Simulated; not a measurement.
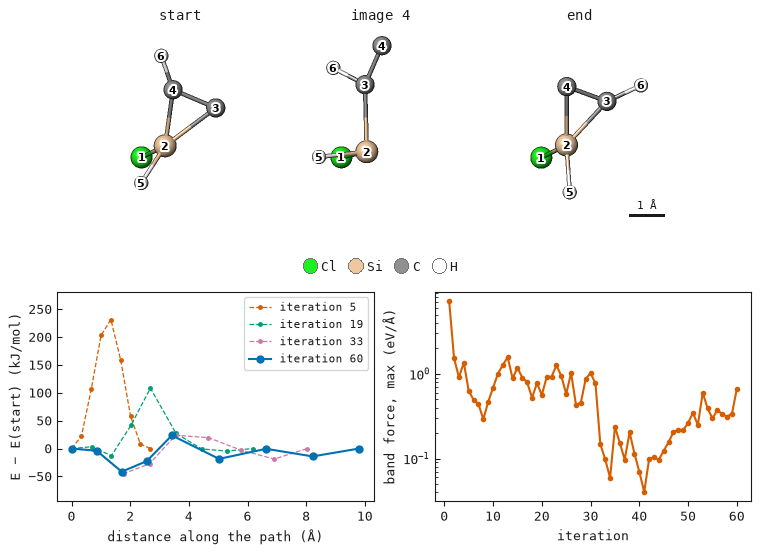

NEB run on C2H2ClSi (charge −1). Images are numbered from 0 (start) to 8 (end). The plot follows the band through its iterations. The picture is a ball-and-stick view, seen from a free direction.

Computed with RKS B3LYP-D4/def2-SVP. Settings: 7 movable images; climbing image; force threshold 0.03 eV/Å; iteration limit 60; starting path through a guess of the saddle point.

> How did the profile develop, and is the result final?

The result isn't final. The band hadn't converged when the run stopped after 60 iterations. The largest component of the band force went from 7.2 to 0.67 eV/Å. The barrier read from it is provisional, though the highest image hardly moved in the last two iterations. The first iteration put the highest image at 274.0 kJ/mol. Relative to the start the highest point is image 4 at +23.5 kJ/mol and the end lies at 0.0 kJ/mol, but the profile dips to −41.6 kJ/mol at image 2 on the way, so there may be more than one step; on an unconverged band the side maxima are provisional.

Limits of the set-up: the basis has no diffuse functions, which an anion needs.

The run took 9.1 min on 1 thread of Intel(R) Xeon(R) 6975P-C (Granite Rapids), with other jobs on the host, peak memory 0.15 GiB.
